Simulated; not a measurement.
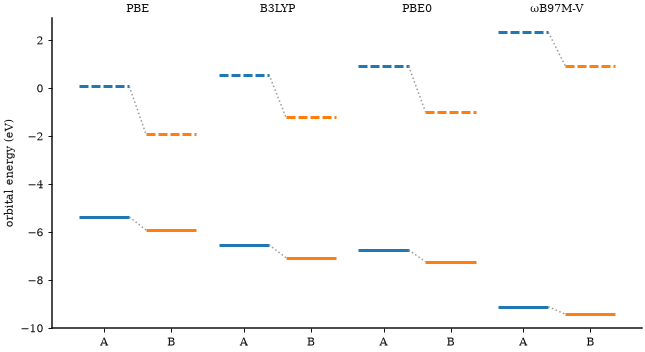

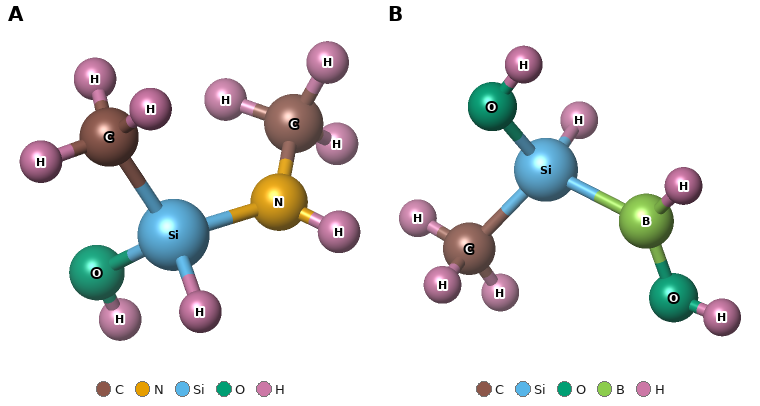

One change: A, C₂H₉NOSi (SMILES CN[Si@@H](C)O), becomes B, CH₇BO₂Si (SMILES C[Si@@H](O)BO). CH₄N (bound through N) on Si is replaced by BH₂O (bound through B). HOMO (solid) and LUMO (dashed) computed in def2-TZVPP at PBE0-D4/def2-TZVP geometries, both minima by their frequencies, gas phase. Empty levels above zero depend strongly on the basis.

What does the change do to HOMO and LUMO?

Answer. PBE: the HOMO falls by 0.55 eV, the LUMO falls by 2.00 eV, and the separation goes from 5.44 to 3.99 eV. B3LYP: the HOMO falls by 0.54 eV, the LUMO falls by 1.76 eV, and the separation goes from 7.09 to 5.87 eV. PBE0: the HOMO falls by 0.49 eV, the LUMO falls by 1.89 eV, and the separation goes from 7.66 to 6.25 eV. ωB97M-V: the HOMO falls by 0.31 eV, the LUMO falls by 1.39 eV, and the separation goes from 11.43 to 10.36 eV.

Do the functionals agree on the effect?

Answer. They agree on the direction for both levels; the HOMO shift lies between −0.55 and −0.31 eV and the LUMO shift between −2.00 and −1.39 eV, while the separations themselves differ by up to 6.4 eV between functionals.

Caveats: one conformer of each flexible molecule.
